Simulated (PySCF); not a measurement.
C2H7AlFN: NMR shielding calculation

C2H7AlFN, computed with GIAO WP04/pcSseg-2 NMR shielding, non-relativistic, gas phase (PySCF 2.14.0).

The geometry comes from this level: PBE0-D3(BJ)/def2-SVP. Figures and captions count atoms from 1; the log counts them from 0 in places.

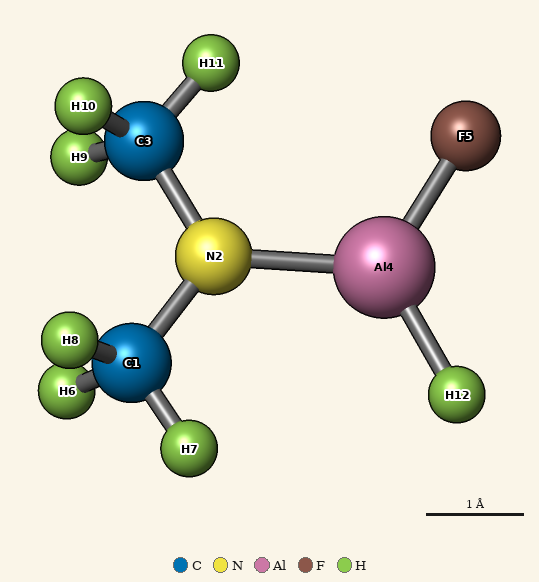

Fig. 1: The structure (ball-and-stick view, seen at a tilt; atoms are numbered from 1 in the order of the input). Sticks mark near contacts. Bond lengths as drawn: Al–F 1.67 Å, Al–H 1.57 Å, Al–N 1.77 Å, C–H 1.10 to 1.11 Å and C–N 1.44 Å.

The input
```
{"job": {"kind": "nmr", "xc": "WP04", "basis": "pcSseg-2", "pop": false}, "charge": 0, "multiplicity": 1}
C     -0.882022    -1.104792    -0.048838
N      0.062389    -0.017348     0.001573
C     -0.553218     1.286493    -0.049372
Al     1.811453    -0.274670     0.122188
F      2.775978     1.084903     0.162017
H     -1.481100    -1.089791    -0.980757
H     -0.366253    -2.077829    -0.004899
H     -1.598297    -1.071849     0.795920
H     -1.140920     1.428091    -0.977740
H     -1.246272     1.448364     0.799778
H      0.209961     2.078473    -0.012755
H      2.445508    -1.713031     0.186678
```

The first line tells a small driver script what to run in PySCF; the rest is the geometry in Å.

Run as:
```bash
OMP_NUM_THREADS=1 python <driver script> task.json out
```

Output
```
coarse grid: 10288 points
cycle   1  E = -485.3873864955  dE =  1.870e-01  |g| = 1.146e+00  |ddm| = 2.303e+00
cycle   2  E = -484.7575396776  dE =  6.298e-01  |g| = 2.152e+00  |ddm| = 1.708e+00
cycle   3  E = -485.6133971555  dE = -8.559e-01  |g| = 1.607e-01  |ddm| = 1.277e+00
cycle   4  E = -485.6173847418  dE = -3.988e-03  |g| = 8.140e-02  |ddm| = 1.245e-01
cycle   5  E = -485.6186070548  dE = -1.222e-03  |g| = 2.739e-02  |ddm| = 4.907e-02
cycle   6  E = -485.6187206141  dE = -1.136e-04  |g| = 9.261e-03  |ddm| = 1.755e-02
cycle   7  E = -485.6187404551  dE = -1.984e-05  |g| = 2.187e-03  |ddm| = 6.410e-03
cycle   8  E = -485.6187412699  dE = -8.148e-07  |g| = 3.310e-04  |ddm| = 1.304e-03
final grid: 94512 points
cycle   9  E = -485.6278202457  dE = -1.461e-04  |g| = 7.744e-03  |ddm| = 5.043e-02
cycle  10  E = -485.6278065529  dE =  1.369e-05  |g| = 1.067e-02  |ddm| = 1.137e-02
cycle  11  E = -485.6278336017  dE = -2.705e-05  |g| = 1.944e-03  |ddm| = 7.132e-03
cycle  12  E = -485.6278342685  dE = -6.668e-07  |g| = 5.590e-04  |ddm| = 1.171e-03
cycle  13  E = -485.6278343271  dE = -5.865e-08  |g| = 1.258e-04  |ddm| = 3.375e-04
cycle  14  E = -485.6278343301  dE = -2.972e-09  |g| = 3.111e-05  |ddm| = 1.052e-04
cycle  15  E = -485.6278343302  dE = -1.378e-10  |g| = 1.319e-05  |ddm| = 1.817e-05
```

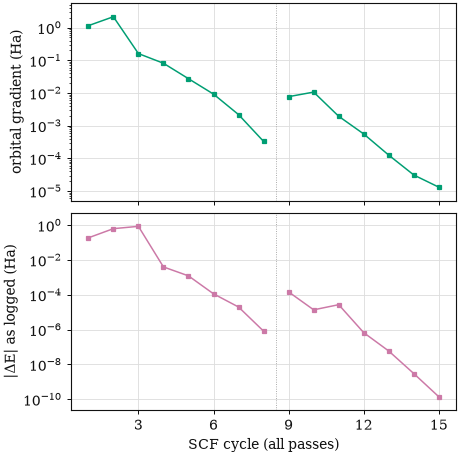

Fig. 2: Convergence of the self-consistent field: orbital gradient and size of the energy change against the SCF cycle. The dotted line marks the change from a coarse to the final integration grid. The first 8 cycles use a coarse grid, the final grid takes over at cycle 9, and the field converges after 15 cycles in all.

```
converged SCF energy = -485.6278343302

GIAO shielding tensors (ppm)
atom      isotropic    diamagn.    paramagn.     s11        s22        s33       span
  0 C      131.723     239.571    -107.848    105.497    121.586    168.086     62.589
  1 N      194.469     318.887    -124.418    136.931    206.418    240.059    103.127
  2 C      130.027     239.714    -109.687    104.400    118.000    167.682     63.282
  3 Al     441.336     795.868    -354.532    396.601    417.829    509.578    112.977
  4 F      370.109     472.374    -102.264    312.806    363.277    434.245    121.439
  5 H       29.254      29.537      -0.283     25.204     27.254     35.305     10.101
  6 H       28.826      29.982      -1.156     24.892     27.609     33.976      9.084
  7 H       29.255      29.542      -0.287     25.216     27.241     35.308     10.092
  8 H       29.264      29.630      -0.366     25.431     27.088     35.274      9.843
  9 H       29.257      29.630      -0.373     25.404     27.089     35.277      9.873
 10 H       28.484      29.757      -1.274     23.997     28.251     33.203      9.207
 11 H       28.183      29.666      -1.483     24.653     26.568     33.326      8.673
```

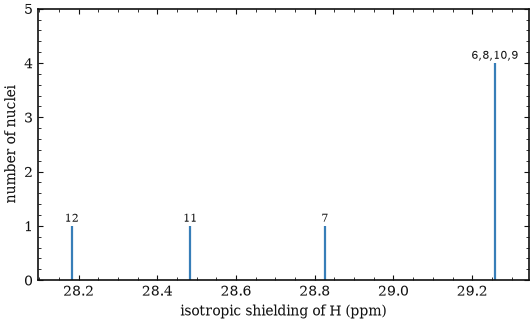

Fig. 3: Isotropic shieldings of the hydrogen nuclei in this fixed geometry, labelled by atom number; shielding grows to the right, so chemical shift grows to the left. The least shielded is H12 (28.2 ppm), the most shielded H9 (29.3 ppm).

Summary

```json
{"quantity": "outcome", "value": "converged"}
{"quantity": "total energy", "value": "−485.627834 hartree"}
{"quantity": "HOMO", "value": "−7.68 eV"}
{"quantity": "LUMO", "value": "−1.85 eV"}
{"quantity": "dipole moment", "value": "1.99 D"}
{"quantity": "isotropic shielding, C", "value": "130.0 to 131.7 ppm"}
{"quantity": "isotropic shielding, N", "value": "194.5 ppm"}
{"quantity": "isotropic shielding, Al", "value": "441.3 ppm"}
{"quantity": "isotropic shielding, F", "value": "370.1 ppm"}
{"quantity": "isotropic shielding, H", "value": "28.2 to 29.3 ppm"}
{"quantity": "hardware", "value": "1 CPU thread, shared host"}
{"quantity": "wall time", "value": "38 s"}
{"quantity": "peak memory", "value": "1.1 GiB"}
```

Hardware used: one thread of Arm Neoverse V1. The machine was shared with other jobs.
